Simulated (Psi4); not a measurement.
**Single-point calculation, with input and output: KI**

The run: single-point calculation of KI (Potassium Iodide), SMILES [K][I]. Method and program: TPSS/def2-TZVPPD, RKS, core potentials def2 (Psi4 1.11).

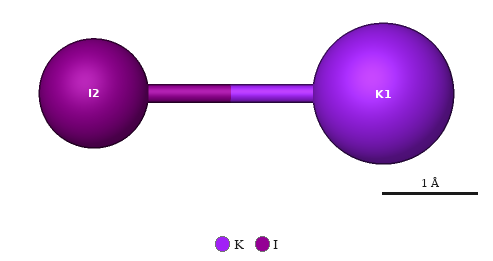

*The structure as given in the input (ball-and-stick view, seen on its broad side; atoms are numbered from 1 in the order of the input). Sticks mark near contacts.*

Bond lengths as drawn: I–K 3.05 Å.

Input (ik.py):
```python
import psi4

psi4.set_memory('1600 MB')
psi4.set_num_threads(1)
psi4.set_output_file('psi4.out', False)

with open('ik.xyz') as f:
    atoms = ''.join(f.readlines()[2:])
m = psi4.geometry('0 1\n' + atoms + 'symmetry c1\nno_reorient\nno_com')

options = {'reference': 'rks', 'puream': True, 'e_convergence': 1e-09, 'd_convergence': 1e-08, 'scf_type': 'pk', 'dft_radial_points': 99, 'dft_spherical_points': 590}
psi4.set_options(options)

E, wfn = psi4.energy('tpss/def2-TZVPPD', return_wfn=True)
psi4.oeprop(wfn, 'MAYER_INDICES', 'LOWDIN_CHARGES', 'WIBERG_LOWDIN_INDICES')
print(f'total energy {E:.8f} hartree = {E * 27.211386:.5f} eV')
```

File ik.xyz:
```
2
IK
K      0.000000     0.000000     0.000000
I      0.000000     0.000000     3.047844
```

Machine: 1 thread of Intel Xeon @ 2.50GHz (Skylake/Cascade Lake), 12 GiB of memory available, shared host.

Run as:
```bash
python ik.py
```

What the program printed:
```
Psi4 1.11 release

   => Loading Basis Set <=

    Name: DEF2-TZVPPD
    Role: ORBITAL
    Keyword: BASIS

    !!!  WARNING: ECP capability is in beta. Please check occupations closely.  !!!

         ---------------------------------------------------------
                                   SCF
                              RKS Reference
                        1 Threads,   1525 MiB Core
         ---------------------------------------------------------

  ==> Geometry <==

    Molecular point group: c1
    Full point group: C_inf_v

    Geometry (in Angstrom), charge = 0, multiplicity = 1:

       Center              X                  Y                   Z               Mass
    ------------   -----------------  -----------------  -----------------  -----------------
         K            0.000000000000     0.000000000000     0.000000000000    38.963706486400
         I            0.000000000000     0.000000000000     3.047844000000   126.904471900000

  Running in c1 symmetry.

  Rotational constants: A = ************  B =      0.01430  C =      0.01430 [cm^-1]
  Rotational constants: A = ************  B =    428.70130  C =    428.70130 [MHz]
  Nuclear repulsion =   82.471141918106710

  Charge       = 0
  Multiplicity = 1
  Electrons    = 44
  Nalpha       = 22
  Nbeta        = 22

  ==> Algorithm <==

  SCF Algorithm Type is PK.
  DIIS enabled.
  MOM disabled.
  Fractional occupation disabled.
  Guess Type is SAD.
  Energy threshold   = 1.00e-09
  Density threshold  = 1.00e-08
  Integral threshold = 1.00e-12

  ==> Primary Basis <==

  Basis Set: DEF2-TZVPPD
    Blend: DEF2-TZVPPD
    Number of shells: 33
    Number of basis functions: 95
    Number of Cartesian functions: 108
    Spherical Harmonics?: true
    Max angular momentum: 3

  Core potential: DEF2-TZVPPD
    Number of shells: 4
    Number of ECP primitives: 29
    Number of ECP core electrons: 28
    Max angular momentum: 3

  ==> DFT Potential <==

   => LibXC <=

    Version 7.1.2

   => Composite Functional: TPSS <=

    TPSS Meta-GGA XC Functional

    Deriv               =              1
    GGA                 =           TRUE
    Meta                =           TRUE

    Exchange Hybrid     =          FALSE
    MP2 Hybrid          =          FALSE

   => Exchange Functionals <=

    1.0000   XC_MGGA_X_TPSS

   => Correlation Functionals <=

    1.0000   XC_MGGA_C_TPSS

   => LibXC Density Thresholds  <==

    XC_MGGA_C_TPSS:  1.00E-15
    XC_MGGA_X_TPSS:  1.00E-15

   => Molecular Quadrature <=

    Radial Scheme          =       TREUTLER
    Pruning Scheme         =           NONE
    Nuclear Scheme         =       TREUTLER

    Blocking Scheme        =         OCTREE
    BS radius alpha        =              1
    Pruning alpha          =              1
    Radial Points          =             99
    Spherical Points       =            590
    Total Points           =         111477
    Total Blocks           =           1052
    Max Points             =            254
    Max Functions          =             90
    Weights Tolerance      =       1.00E-15

  ==> Integral Setup <==

  Using in-core PK algorithm.
   Calculation information:
      Number of atoms:                   2
      Number of AO shells:              33
      Number of primitives:             66
      Number of atomic orbitals:       108
      Number of basis functions:        95

      Integral cutoff                 1.00e-12
      Number of threads:                 1

  Performing in-core PK
  Using 20798160 doubles for integral storage.
  We computed 143628 shell quartets total.
  Whereas there are 157641 unique shell quartets.

  ==> DiskJK: Disk-Based J/K Matrices <==

    J tasked:                  Yes
    K tasked:                   No
    wK tasked:                  No
    Memory [MiB]:              621
    Schwarz Cutoff:          1E-12

  Cached 50.0% of DFT collocation blocks in 0.273 [GiB].

  Minimum eigenvalue in the overlap matrix is 1.6382853824E-03.
  Reciprocal condition number of the overlap matrix is 3.6566279265E-04.
    Using symmetric orthogonalization.

  ==> Pre-Iterations <==

  SCF Guess: Superposition of Atomic Densities via on-the-fly atomic UHF (no occupation information).

   -------------------------
    Irrep   Nso     Nmo
   -------------------------
     A         95      95
   -------------------------
    Total      95      95
   -------------------------

  ==> Iterations <==

                        Total Energy        Delta E     RMS |[F,P]|

   @RKS iter SAD:  -895.34553205358611   -8.95346e+02   0.00000e+00
   @RKS iter   1:  -896.96913390863131   -1.62360e+00   1.21181e-02 ADIIS/DIIS
   @RKS iter   2:  -891.99521125882200    4.97392e+00   1.96986e-02 ADIIS/DIIS
   @RKS iter   3:  -897.52742092556070   -5.53221e+00   3.47768e-03 ADIIS/DIIS
   @RKS iter   4:  -897.60644864863593   -7.90277e-02   2.12707e-03 ADIIS/DIIS
   @RKS iter   5:  -897.61788336583413   -1.14347e-02   1.01504e-03 ADIIS/DIIS
   @RKS iter   6:  -897.62181221254230   -3.92885e-03   1.54453e-04 ADIIS/DIIS
   @RKS iter   7:  -897.62193633322102   -1.24121e-04   6.72589e-05 DIIS
   @RKS iter   8:  -897.62196777203053   -3.14388e-05   8.45593e-06 DIIS
   @RKS iter   9:  -897.62196819617020   -4.24140e-07   8.86413e-07 DIIS
   @RKS iter  10:  -897.62196820006125   -3.89105e-09   2.67800e-07 DIIS
   @RKS iter  11:  -897.62196820039867   -3.37423e-10   1.74128e-08 DIIS
   @RKS iter  12:  -897.62196820039912   -4.54747e-13   7.51659e-09 DIIS
  Energy and wave function converged.

  ==> Post-Iterations <==

   Electrons on quadrature grid:
      Ntotal   =   43.9999989090 ; deviation = -1.091e-06

    Orbital Energies [Eh]
    ---------------------

    Doubly Occupied:

       1A   -129.211787     2A    -12.978547     3A    -10.337073
       4A    -10.337073     5A    -10.336690     6A     -6.546464
       7A     -4.596880     8A     -4.595886     9A     -4.595886
      10A     -1.712871    11A     -1.712356    12A     -1.712356
      13A     -1.711405    14A     -1.711401    15A     -1.328078
      16A     -0.720475    17A     -0.720475    18A     -0.717785
      19A     -0.536528    20A     -0.179187    21A     -0.167078
      22A     -0.167078

    Virtual:

      23A     -0.069551    24A     -0.014660    25A     -0.014660
      26A     -0.003994    27A      0.023020    28A      0.040791
      29A      0.046799    30A      0.046799    31A      0.048370
      32A      0.048370    33A      0.055365    34A      0.055365
      35A      0.066456    36A      0.070623    37A      0.070623
      38A      0.119135    39A      0.137009    40A      0.137009
      41A      0.159382    42A      0.173829    43A      0.192564
      44A      0.192564    45A      0.220187    46A      0.220187
      47A      0.228313    48A      0.228313    49A      0.244656
      50A      0.310581    51A      0.310581    52A      0.398816
      53A      0.399472    54A      0.399475    55A      0.422079
      56A      0.422079    57A      0.429944    58A      0.611148
      59A      0.611148    60A      0.634974    61A      0.739621
      62A      0.866119    63A      0.909572    64A      0.909572
      65A      0.916524    66A      0.916530    67A      0.920295
      68A      0.920295    69A      1.019539    70A      1.063415
      71A      1.063416    72A      1.107033    73A      1.107033
      74A      1.181630    75A      1.276344    76A      1.276345
      77A      1.462118    78A      1.536988    79A      1.537011
      80A      1.572318    81A      1.572318    82A      1.638623
      83A      3.073879    84A      3.073925    85A      3.074759
      86A      3.074759    87A      3.083696    88A      3.083696
      89A      3.118626    90A      4.290298    91A     34.505648
      92A     34.505648    93A     34.625096    94A     42.711650
      95A    118.171178

    Final Occupation by Irrep:
              A
    DOCC [    22 ]
    NA   [    22 ]
    NB   [    22 ]

  @RKS Final Energy:  -897.62196820039912

   => Energetics <=

    Nuclear Repulsion Energy =             82.4711419181067100
    One-Electron Energy =               -1509.0921533533853562
    Two-Electron Energy =                 584.6607745631818034
    DFT Exchange-Correlation Energy =     -55.6617313283022739
    Empirical Dispersion Energy =           0.0000000000000000
    VV10 Nonlocal Energy =                  0.0000000000000000
    Total Energy =                       -897.6219682003991238

Computation Completed

Properties will be evaluated at   0.000000,   0.000000,   0.000000 [a0]

Properties computed using the SCF density matrix

 Multipole Moments:

 ------------------------------------------------------------------------------------
     Multipole            Electronic (a.u.)      Nuclear  (a.u.)        Total (a.u.)
 ------------------------------------------------------------------------------------

 L = 1.  Multiply by 2.5417464519 to convert [e a0] to [Debye]
 Dipole X            :          0.0000004            0.0000000            0.0000004
 Dipole Y            :          0.0000003            0.0000000            0.0000003
 Dipole Z            :       -148.2263999          143.9897608           -4.2366390
 Magnitude           :                                                    4.2366390

 ------------------------------------------------------------------------------------

	total time  =         26 seconds =       0.43 minutes

Properties will be evaluated at   0.000000,   0.000000,   0.000000 [a0]
OEProp: No title given, name of density matrix used for the following properties is 'SCF density'
  Lowdin Charges: (a.u.)
   Center  Symbol    Alpha    Beta     Spin     Total
       1     K     9.24965  9.24965  0.00000  0.50069
       2     I    12.75035 12.75035  0.00000 -0.50069

  Total alpha = 22.00000, Total beta = 22.00000, Total charge =  0.00000

  Mayer Bond Indices:

  Irrep: 1 Size: 2 x 2

                 1                   2

    1     0.00000000000000     0.40797940116354
    2     0.40797940116354     0.00000000000000

  Atomic Valences:

 #  #
 Irrep: 1
      1:    0.407979401163535
      2:    0.407979401163535

  Wiberg Bond Indices using Orthogonal Lowdin Orbitals:

  Irrep: 1 Size: 2 x 2

                 1                   2

    1     0.00000000000000     1.24124808079262
    2     1.24124808079262     0.00000000000000

  Atomic Valences:

 #  #
 Irrep: 1
      1:    1.241248080792618
      2:    1.241248080792618
```

Standard output:
```
total energy -897.62196820 hartree = -24425.53786 eV
```

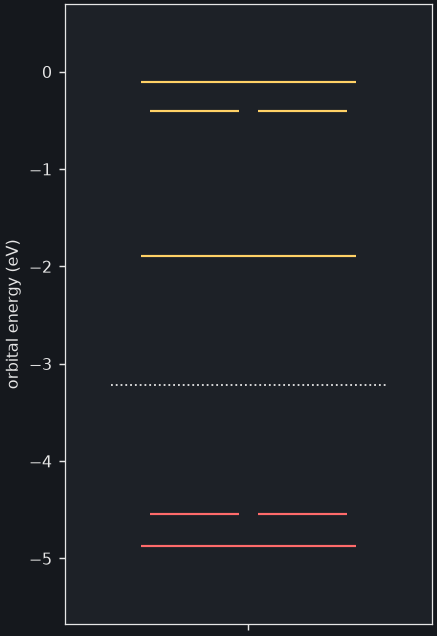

*Orbital energies near the frontier; the dotted line parts filled from empty levels, and levels within 0.02 eV of each other stand side by side.*

Highest filled −4.55 eV, lowest empty −1.89 eV, 2.66 eV apart.

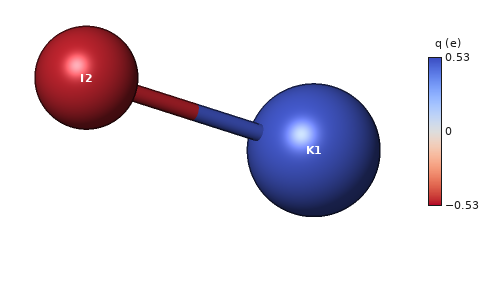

*Löwdin charges, as the colour of each atom (ball-and-stick view, seen at a tilt; atoms are numbered from 1 in the order of the input).*

By element: K +0.50 and I −0.50 e.

Results in brief:

| quantity | value |
| --- | --- |
| outcome | converged |
| total energy | −897.621968 hartree |
| basis functions | 95 |
| HOMO | −4.55 eV |
| LUMO | −1.89 eV |
| dipole moment | 10.77 D |
| wall time | 28 s |
| peak memory | 0.67 GiB |
